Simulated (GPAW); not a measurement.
**SiH2ICl (SMILES Cl[SiH2]I) at 3 levels**

We compute a comparison of 3 runs (PBE/real-space grid, r2SCAN-D4/real-space grid, PBE/dzp) of SiH2ICl. The job is set up through an ASE script.

The results are computed with GPAW 26.7.0.

1 further run of the same task is left out (set aside as unsound or not needed).

### Step 1. The system as given

The species is SiH2ICl (5 atoms), meant as a singlet with charge 0. SMILES: `Cl[SiH2]I`. Geometry: relaxed at PBE0-D4/def2-TZVP.

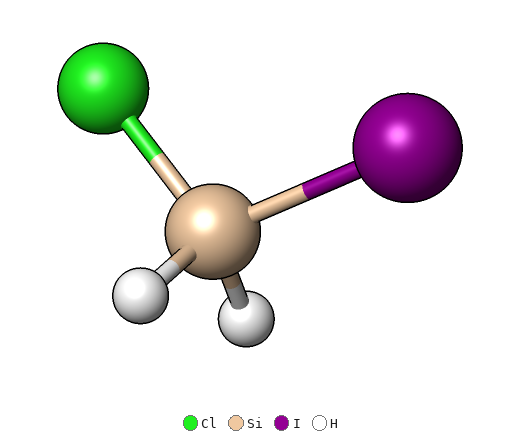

Viewed from a chosen angle; chlorine green, silicon light orange, iodine purple, hydrogen white.

### Step 2. Energy and one-electron properties at PBE/real-space grid (scalar-relativistic datasets) (run 1)

clh2isi.xyz

```xyz
5

Cl    -1.726000     0.445100    -0.894600
Si    -0.015200     0.070300     0.158600
I      1.533700    -1.257800    -1.155200
H     -0.371500    -0.691700     1.372400
H      0.629000     1.360400     0.477400
```

calc.py

```python
import numpy as np
from ase.io import read
from ase.units import Debye
from gpaw import GPAW

atoms = read('clh2isi.xyz')
atoms.center(vacuum=4.5)

calculator = GPAW(mode='fd', xc='PBE', maxiter=150, h=0.18, txt='-')
atoms.calc = calculator

energy = atoms.get_potential_energy()
print(f'Energy: {energy:.5f} eV')
forces = atoms.get_forces()
print('Forces (eV/Ang)')
for symbol, f in zip(atoms.symbols, forces):
    print(f'{symbol:2} {f[0]:9.4f} {f[1]:9.4f} {f[2]:9.4f}')
dipole = atoms.get_dipole_moment() / Debye
print(f'Dipole = {np.linalg.norm(dipole):.3f} D')
homo, lumo = calculator.get_homo_lumo()
print(f'HOMO = {homo:.3f} eV')
print(f'LUMO                    {lumo:.3f} eV')
print(f'Gap = {lumo - homo:.3f} eV')
```

Launch:

```sh
$ python3 -u calc.py | tee calc.out
```

The log of the run:

```text
[...]
Number of symmetries: 1
[...]
  Number of IBZ points: 1
[...]
Spin-components: 1 (collinear spins)
Bands:           14
[...]
  Valence electrons: 20.0
[...]
  Grid points: [68 64 64]
  Charge: 0.0  # |e|
[...]
    cutoffs:
[...]
occupation numbers:
  # Zero width
[...]
xc functional:
  name: PBE with 2 nearest neighbor stencil
[...]
|iter     |     time |      energy | eigst |  dens |
[...]
|iter:   1| 00:00:04 |  -18.016696 | +0.85 |       |
[...]
|iter:  14| 00:00:30 |  -17.382511c| -7.42c| -5.54c|
Converged in 14 steps
[...]
Energy contributions relative to reference atoms: (reference = -214007.069637)
Energy contributions:
  Kinetic:          23.399426
  Coulomb:         -24.394829
  Zero:              0.121003
  External:          0.000000
  Xc:              -16.508111
  Entropy:           0.000000
  Spinorbit:         0.000000
  ----------------------------
  Free energy:     -17.382511
  Extrapolated:    -17.382511
dipole moment: (0.069219, 0.042819, 0.176191)  # |e|*Ang
Fermi level: -4.337
[...]
Gap: 4.985 eV
Transition (v -> c):
[...]
Forces (eV/Ang)
Cl   -0.3326    0.0819   -0.2020
Si    0.0808    0.0262    0.1491
I     0.2372   -0.2039   -0.1768
H    -0.0522   -0.0997    0.1648
H     0.0779    0.1823    0.0484
Dipole = 0.932 D
HOMO = -6.830 eV
LUMO                    -1.845 eV
Gap = 4.985 eV
```

Run time: 31 s. Hardware: 1 thread of Arm Neoverse V1, shared host; peak memory 0.68 GiB.

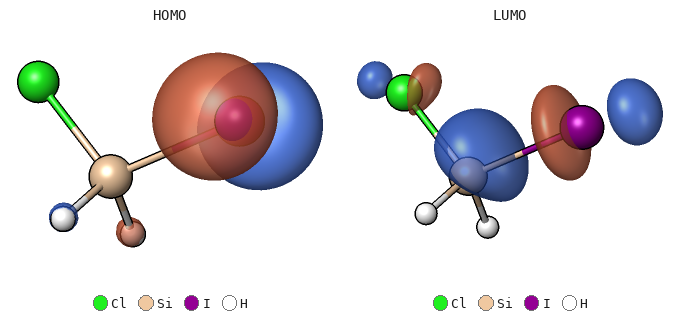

Frontier orbitals of this run, surfaces at ±0.2 Å^-3/2.

### Step 3. Energy and one-electron properties at r2SCAN-D4/real-space grid (scalar-relativistic datasets) (run 2)

ClH2ISi.sdf

```

     RDKit          3D

  5  4  0  0  0  0  0  0  0  0999 V2000
   -1.7260    0.4451   -0.8946 Cl  0  0  0  0  0  0  0  0  0  0  0  0
   -0.0152    0.0703    0.1586 Si  0  0  0  0  0  4  0  0  0  0  0  0
    1.5337   -1.2578   -1.1552 I   0  0  0  0  0  0  0  0  0  0  0  0
   -0.3715   -0.6917    1.3724 H   0  0  0  0  0  0  0  0  0  0  0  0
    0.6290    1.3604    0.4774 H   0  0  0  0  0  0  0  0  0  0  0  0
  2  1  1  0
  3  2  1  0
  4  2  1  0
  5  2  1  0
M  END
$$$$
```

sp.py

```python
import numpy as np
from ase.calculators.mixing import SumCalculator
from ase.io import read
from ase.units import Debye
from dftd4.ase import DFTD4
from gpaw import GPAW

atoms = read('ClH2ISi.sdf')
atoms.set_cell([13.0, 13.0, 13.0])
atoms.center()

calc = GPAW(mode='fd',
            h=0.16,
            xc='MGGA_X_R2SCAN+MGGA_C_R2SCAN',
            occupations={'name': 'fermi-dirac', 'width': 0.02},
            eigensolver='etdm-fdpw',
            convergence={'eigenstates': 1e-06},
            maxiter=100,
            symmetry='off',
            txt='ClH2ISi.txt')
atoms.calc = SumCalculator([DFTD4(method='r2SCAN'), calc])

energy = atoms.get_potential_energy()
print(f'Energy = {energy:.5f} eV')
forces = atoms.get_forces()
print('Forces (eV/Ang)')
for symbol, f in zip(atoms.symbols, forces):
    print(f'{symbol:2} {f[0]:9.4f} {f[1]:9.4f} {f[2]:9.4f}')
dipole = calc.get_dipole_moment(atoms) / Debye
print(f'Dipole: {np.linalg.norm(dipole):.3f} D')
homo, lumo = calc.get_homo_lumo()
print(f'HOMO                    {homo:.3f} eV')
print(f'LUMO = {lumo:.3f} eV')
print(f'Gap: {lumo - homo:.3f} eV')
```

Launch:

```sh
$ python3 -u sp.py | tee sp.out
```

The log of the run:

```text
Energy = -40.53439 eV
Forces (eV/Ang)
Cl   -0.0979    0.0186   -0.0816
Si   -0.0014    0.0806    0.1729
I     0.1124   -0.0906   -0.0932
H     0.0097    0.0206   -0.0293
H    -0.0194   -0.0409   -0.0001
Dipole: 0.985 D
HOMO                    -7.117 eV
LUMO = -0.627 eV
Gap: 6.490 eV
```

ClH2ISi.txt:

```text
__  _  _
 | _ |_)|_||  |
 |__||  | ||/\| - 26.7.0

units:  Angstrom and eV
cores:  1
OpenMP: False

Versions:
  Python: 3.12.14
  ASE:    3.29.0
  Numpy:  2.5.5
  Scipy:  1.18.1
  Libxc:  7.0.0

        _gpaw.cpython-312-aarch64-linux-gnu.so

[... 2 lines left out ...]
  convergence={'eigenstates': 1e-06},
[... 65 lines left out ...]
|   |                                coordinates |     weight |
[... 130 lines left out ...]
  Converge bands: occupied
[... 28 lines left out ...]
convergence criteria:
[... 14 lines left out ...]
Converged in 19 steps
[... 15 lines left out ...]
dipole moment: (0.062279, 0.051823, 0.188420)  # |e|*Ang
[... 19 lines left out ...]
Forces  # eV/Ang
|        x |        y |        z |
|----------|----------|----------|
| -0.09940 |  0.01930 | -0.08168 |  # Cl   0
| -0.00121 |  0.08082 |  0.17367 |  # Si   1
|  0.11382 | -0.09149 | -0.09356 |  # I    2
|  0.00972 |  0.02080 | -0.02956 |  # H    3
| -0.01957 | -0.04109 | -0.00014 |  # H    4

Force computation time: 0.154  # s

timing:  # [seconds]
  Total:  133.791  # ━━━━━━━━━━━━━━━━━━━━━━━━━━━━━━━━━━━━━━━━━━━━━━━━━━━━━━━━
  Init:     5.073  # ━━
  SCF:    128.538  # ━━━━━━━━━━━━━━━━━━━━━━━━━━━━━━━━━━━━━━━━━━━━━━━━━━━━━━
  Forces:   0.154  #

Max RSS: 1677.246  # MiB
```

It took 2.2 min on 1 thread of Arm Neoverse V1, shared host; peak memory 1.6 GiB.

### Step 4. The charge distribution at PBE/dzp (scalar-relativistic datasets) (run 3)

run.py

```python
import numpy as np
from ase import Atoms
from ase.units import Debye
from gpaw import GPAW

# Structure
molecule = Atoms(['Cl', 'Si', 'I', 'H', 'H'],
    positions=[[ -1.726000,   0.445100,  -0.894600],
               [ -0.015200,   0.070300,   0.158600],
               [  1.533700,  -1.257800,  -1.155200],
               [ -0.371500,  -0.691700,   1.372400],
               [  0.629000,   1.360400,   0.477400]])
molecule.center(vacuum=4.5)

# GPAW settings
dft = GPAW(mode='lcao', basis='dzp', h=0.18, xc='PBE', maxiter=150, txt='-')
molecule.calc = dft

energy = molecule.get_potential_energy()
print(f'Energy                  {energy:.5f} eV')
forces = molecule.get_forces()
print('Forces (eV/Ang)')
for symbol, f in zip(molecule.symbols, forces):
    print(f'{symbol:2} {f[0]:9.4f} {f[1]:9.4f} {f[2]:9.4f}')
dipole = molecule.get_dipole_moment() / Debye
print(f'Dipole: {np.linalg.norm(dipole):.3f} D')
homo, lumo = dft.get_homo_lumo()
print(f'HOMO: {homo:.3f} eV')
print(f'LUMO                    {lumo:.3f} eV')
print(f'Gap = {lumo - homo:.3f} eV')
```

Launch:

```sh
$ python run.py
```

The log of the run:

```text
[...]
Number of symmetries: 1
[...]
  Number of IBZ points: 1
[...]
basis functions: 49
Spin-components: 1 (collinear spins)
Bands:           14
[...]
  Valence electrons: 20.0
[...]
  Grid points: [68 64 64]
  Charge: 0.0  # |e|
[...]
    cutoffs:
[...]
occupation numbers:
  # Zero width
[...]
xc functional:
  name: PBE with 2 nearest neighbor stencil
[...]
|iter     |     time |      energy | eigst |  dens |
[...]
|iter:   1| 00:00:05 |  -16.723047 |      c|       |
[...]
|iter:   8| 00:00:09 |  -16.144768c|      c| -4.02c|
Converged in 8 steps
[...]
Energy contributions relative to reference atoms: (reference = -214007.069637)
Energy contributions:
  Kinetic:          30.646547
  Coulomb:         -29.199486
  Zero:              0.025704
  External:          0.000000
  Xc:              -17.617533
  Entropy:           0.000000
  Spinorbit:         0.000000
  ----------------------------
  Free energy:     -16.144768
  Extrapolated:    -16.144768
dipole moment: (0.059724, 0.035248, 0.147627)  # |e|*Ang
Fermi level: -3.839
[...]
Gap: 5.147 eV
Transition (v -> c):
[...]
Forces (eV/Ang)
Cl   -0.5594    0.1304   -0.3220
Si    0.1603   -0.0749    0.0106
I     0.3147   -0.2406   -0.2194
H    -0.0836   -0.1935    0.3743
H     0.1960    0.3842    0.1490
Dipole: 0.783 D
HOMO: -6.413 eV
LUMO                    -1.265 eV
Gap = 5.147 eV
```

Wall time 10 s (1 thread of Arm Neoverse V1, shared host); peak memory 0.68 GiB.

### Step 5. Overview of the runs

```
run                                                     level  grid spacing  box rule   energy (Eh)  dipole moment (D)  HOMO energy (eV)  LUMO energy (eV)  wall time
  1        PBE/real-space grid (scalar-relativistic datasets)          0.18    center  -7865.253545               0.93             -6.83             -1.84       31 s
  2  r2SCAN-D4/real-space grid (scalar-relativistic datasets)          0.16      cube  -7866.104361               0.99             -7.12                 –    2.2 min
  3                    PBE/dzp (scalar-relativistic datasets)          0.18    center  -7865.208059               0.78             -6.41             -1.27       10 s
```

### Step 6. What came out

| quantity | value |
| --- | --- |
| run 3: energy as printed (from the program's reference atoms) | -16.1448 eV |
| run 3: dipole moment | 0.78 D |
| run 3: HOMO energy | -6.41 eV |
| run 3: LUMO energy | -1.27 eV |
| run 3: HOMO–LUMO gap | 5.15 eV |
| run 3: largest force on an atom | 0.659 eV/Å |

In words: The dipole moment (its size) runs from 0.78 D (PBE/dzp) to 0.99 D (r2SCAN-D4/real-space grid). The two ends differ in method and basis. Totals of different functionals can't be ranked against each other. All runs together took 2.9 min, the longest 2.2 min.
